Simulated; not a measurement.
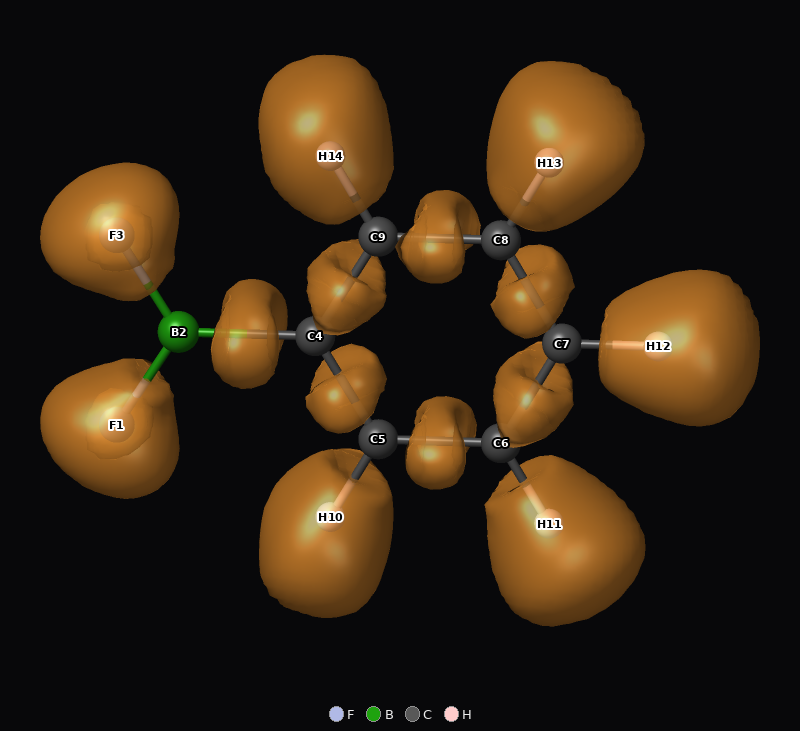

C₆H₅BF₂ (SMILES FB(F)c1ccccc1). Isosurface of the ELF at 0.75 (orange), seen at a tilt. Core shells and regions of very low density are left out.

Geometry: PBE0-D4/def2-TZVP.

Level of theory: RKS PBE0-D4/def2-TZVPP.

Input file:

```
crystal:
  periodic: [false, false, false]
  atoms:
    - {symbol: F, position_ang: [-1.057009, -2.865656, -1.218933]}
    - {symbol: B, position_ang: [-0.601232, -2.314525, -0.105129]}
    - {symbol: F, position_ang: [-0.495579, -3.111771, 0.946191]}
    - {symbol: C, position_ang: [-0.213826, -0.822419, -0.035976]}
    - {symbol: C, position_ang: [-0.333409, -0.002430, -1.161208]}
    - {symbol: C, position_ang: [0.013744, 1.336427, -1.100784]}
    - {symbol: C, position_ang: [0.485963, 1.873565, 0.089019]}
    - {symbol: C, position_ang: [0.611232, 1.073885, 1.216831]}
    - {symbol: C, position_ang: [0.263404, -0.264645, 1.153128]}
    - {symbol: H, position_ang: [-0.702616, -0.423871, -2.089778]}
    - {symbol: H, position_ang: [-0.082556, 1.964092, -1.979135]}
    - {symbol: H, position_ang: [0.758090, 2.922090, 0.137644]}
    - {symbol: H, position_ang: [0.980287, 1.497057, 2.143902]}
    - {symbol: H, position_ang: [0.360607, -0.890999, 2.033130]}
basis:
  gaussian: {orbitals: def2-TZVPP}
hamiltonian: {xc: pbe0, dispersion: d4}
output: {orbitals: {seedname: orbitals}}
```

Launched as:

```sh
dft run in.yaml --threads 2 --pin off --events-out ev --progress --plain --max-ram 31744MiB --backend cuda --devices 0, --max-vram 18GiB
```

Describe the localisation domains.

The ELF exceeds this value in one region between bonded B–C atoms (shared pairs), six regions between bonded C–C atoms (shared pairs), five regions around hydrogen nuclei and two regions on F in which the atom's valence shell and bonds are merged.

Values along some short contacts:
B–F (1.32 Å): the ELF peaks at about 0.85 between the atoms: a shared but strongly polarised pair. C–C (1.38 Å): the ELF peaks at about 0.95 between the atoms; localised, covalent bonding.

Time and hardware: the PBE0-D4/def2-TZVPP single point behind this (14 atoms in its input) took 2.9 s of wall time on one NVIDIA H100 GPU, with 2 threads of AMD EPYC 7R13. The host and GPU were shared with other jobs. The program was a development build.
